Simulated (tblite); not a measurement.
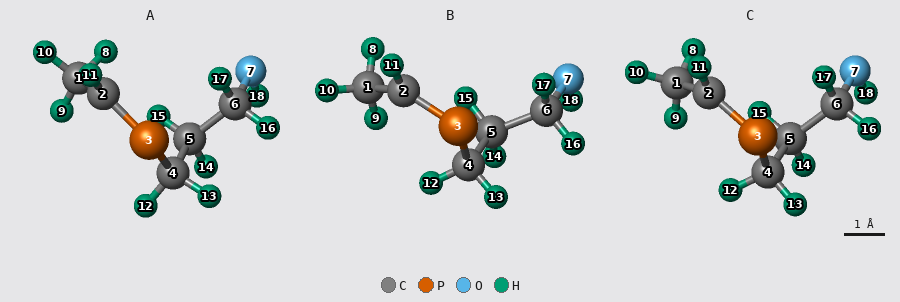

3 geometries from one relaxation of C₅H₁₁OP, in shuffled order. The picture is a ball-and-stick view, seen at a tilt.

These are results of GFN2-xTB geometry optimisation, gas phase (tblite 0.8.0), not measurements. 

**Put them in the order of the run, from the start to the converged end.**

A, C, B. They are steps 0, 65, 131, at +0.684 eV, +0.032 eV relative to the last. The energy falls by 0.684 eV in 131 geometry steps. The largest move after the best rigid fit is that of H10, 1.07 Å. By element the largest moves are H 1.07 Å, O 0.48 Å, P 0.43 Å, C 0.36 Å. Some distances before and after: P3–C4 1.827 → 1.877 Å, C4–H12 1.142 → 1.093 Å, O7–H18 1.004 → 0.964 Å, C4–C5 1.489 → 1.526 Å. Among the angles between lasting bonds that change: C2–P3–C4 118.7° → 104.0°, C1–C2–P3 123.6° → 132.0°, C4–C5–H15 117.2° → 110.4°. Groups turn about C1–C2 by about 40°, P3–C4 by about 30°. Cost: 0.67 s on 1 thread of Arm Neoverse V2 (shared host).
